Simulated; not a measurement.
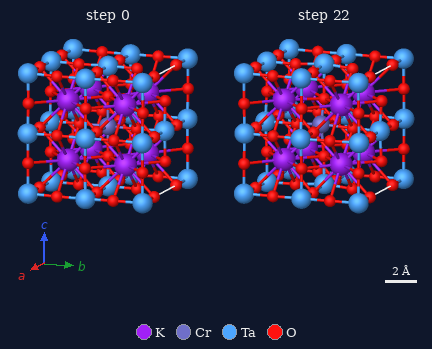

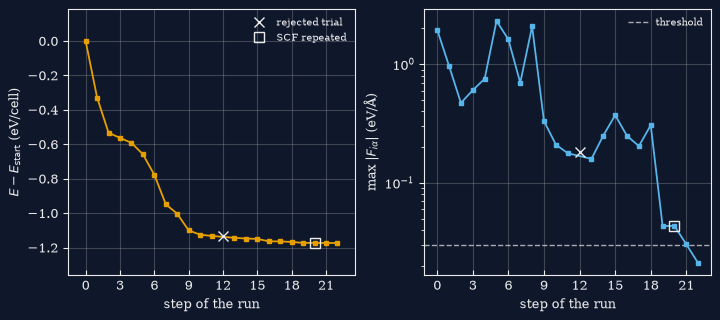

First and last geometry of a relaxation of a defect cell of composition K8CrTa7O24, with the history of the run. The picture is a ball-and-stick view of the cell of the calculation (origin shifted), seen slightly off an axis.

Method: DFT, PBEsol, PAW, plane waves.

The input:
```yaml
crystal:
  lattice:
    - [7.970878, 0.000000, 0.000000]
    - [0.000000, 7.970878, 0.000000]
    - [0.000000, 0.000000, 7.970878]
  atoms:
    - { symbol: K, position: [0.999102, 0.001807, 0.997027] }
    - { symbol: K, position: [0.999588, 0.997575, 0.503719] }
    - { symbol: K, position: [0.002440, 0.497338, 0.994714] }
    - { symbol: K, position: [0.001302, 0.498406, 0.500198] }
    - { symbol: K, position: [0.496923, 0.999980, 0.998943] }
    - { symbol: K, position: [0.497867, 0.997856, 0.497402] }
    - { symbol: K, position: [0.501005, 0.501978, 0.997328] }
    - { symbol: K, position: [0.498400, 0.495983, 0.494521] }
    - { symbol: Cr, position: [0.249430, 0.248229, 0.249711], spin: 1 }
    - { symbol: Ta, position: [0.251091, 0.252341, 0.752171] }
    - { symbol: Ta, position: [0.253260, 0.745013, 0.252147] }
    - { symbol: Ta, position: [0.249033, 0.754398, 0.751318] }
    - { symbol: Ta, position: [0.750038, 0.250991, 0.248723] }
    - { symbol: Ta, position: [0.753763, 0.251713, 0.747116] }
    - { symbol: Ta, position: [0.751178, 0.747065, 0.250524] }
    - { symbol: Ta, position: [0.750611, 0.749400, 0.751192] }
    - { symbol: O, position: [0.247552, 0.250361, 0.001087] }
    - { symbol: O, position: [0.246830, 0.248561, 0.499126] }
    - { symbol: O, position: [0.247841, 0.748988, 0.997205] }
    - { symbol: O, position: [0.254533, 0.751609, 0.501688] }
    - { symbol: O, position: [0.748014, 0.245812, 0.000456] }
    - { symbol: O, position: [0.750444, 0.252623, 0.498279] }
    - { symbol: O, position: [0.749112, 0.748843, 0.004286] }
    - { symbol: O, position: [0.751029, 0.752533, 0.502038] }
    - { symbol: O, position: [0.995943, 0.251920, 0.248177] }
    - { symbol: O, position: [0.001328, 0.249979, 0.747269] }
    - { symbol: O, position: [0.996878, 0.748118, 0.248160] }
    - { symbol: O, position: [0.999353, 0.745577, 0.748570] }
    - { symbol: O, position: [0.500113, 0.249890, 0.254035] }
    - { symbol: O, position: [0.499724, 0.251853, 0.750015] }
    - { symbol: O, position: [0.497531, 0.751398, 0.250049] }
    - { symbol: O, position: [0.498135, 0.750301, 0.752193] }
    - { symbol: O, position: [0.254466, 0.002029, 0.253326] }
    - { symbol: O, position: [0.251391, 0.996807, 0.746133] }
    - { symbol: O, position: [0.249880, 0.500242, 0.245885] }
    - { symbol: O, position: [0.247779, 0.503454, 0.747914] }
    - { symbol: O, position: [0.748587, 0.002189, 0.253182] }
    - { symbol: O, position: [0.746753, 0.000742, 0.745232] }
    - { symbol: O, position: [0.749982, 0.499103, 0.253060] }
    - { symbol: O, position: [0.751544, 0.492710, 0.750253] }
  symmetry: { detect: false }
kpoints:
  mp_grid: { grid: [1, 1, 1], shift: [0.25, 0.25, 0.25] }
hamiltonian:
  xc: pbesol
magnetization:
  spin_polarized: true
scf:
  occupations: { method: fermi_dirac, width: 0.01 }
relax:
  f_tol: 0.03
  max_steps: 80
  escape_saddle: false
  adjacent_minimum: "off"
output:
  forces: true
  eigenvalues: true
  populations: true
```

Command:
```bash
dft run in.yaml --threads 2 --pin off --max-ram 30400MiB --runs-dir r --events-out ev --progress --plain --backend cuda --devices 0, --max-vram 18GiB
```

### Did the run converge, and what did it change?

It converged. The largest move is that of Cr9, 0.25 Å along [1 −1 1]. By element the largest moves are Cr 0.25 Å, O 0.19 Å, Ta 0.16 Å, K 0.07 Å. The cell doesn't change. Some distances before and after: Ta13–O29 1.993 → 2.317 Å, Cr9–O29 1.999 → 1.696 Å, Ta10–O18 2.018 → 2.319 Å, Cr9–O18 1.988 → 1.695 Å. Bond angles that change, for instance: O18–Cr9–O29 89.6° → 103.3°, O17–Cr9–O18 178.8° → 165.9°, K7–O29–Cr9 89.7° → 101.2°. Over 20 accepted moves (22 points after the start) the energy falls by 1.173 eV per cell of the calculation. Largest force component: 2 eV/Å at the start, 0.021 eV/Å at the end. The line search rejected the trial step at point 12 of the run. 1 step only repeated the SCF at the same geometry. The run took 120 s on 1 × NVIDIA H100 80GB HBM3 with 2 threads of AMD EPYC 7R13 Processor, peak memory 1.3 GiB.

Limits of the set-up: the periodic images lie only 8.0 Å apart, so the values are limited by the cell's size.
